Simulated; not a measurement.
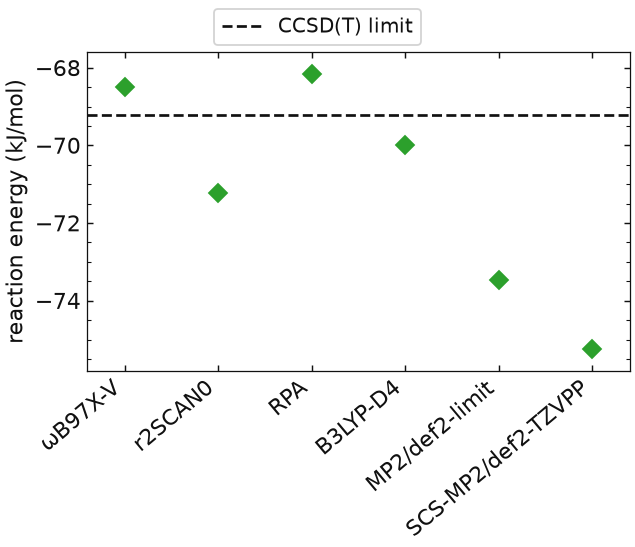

Electronic reaction energy of C₂H₇FSi (CC(F)[SiH3]) + CH₅N (CN) → CH₇NSi (CN[SiH3]) + C₂H₅F (CCF) (SMILES in brackets) at several levels (functionals in def2-TZVPP unless a basis is named), isolated molecules at PBE0-D4 triple-zeta geometries, minima by their frequencies, no zero-point or thermal terms. The line is frozen-core CCSD(T) at the basis limit (MP2 extrapolated from triple and quadruple zeta, plus CCSD(T) less MP2 in a smaller set). RPA holds a correlation term that converges slowly with the basis, so part of the distance to the limit is basis error. No dispersion term is added to r2SCAN0. The distance of SCS-MP2/def2-TZVPP to the limit includes basis error.

### What do zero-point energy and temperature add?

Zero-point change 1.6 kJ/mol; at 298.15 K and 1 bar the CCSD(T) limit plus thermal terms gives an enthalpy of reaction of −68.1 and a free energy of −69.8 kJ/mol (harmonic PBE0-D4 modes, ideal gas).

### What range do the values span, the line included?

From −75.2 kJ/mol (SCS-MP2/def2-TZVPP) to −68.1 kJ/mol (RPA).
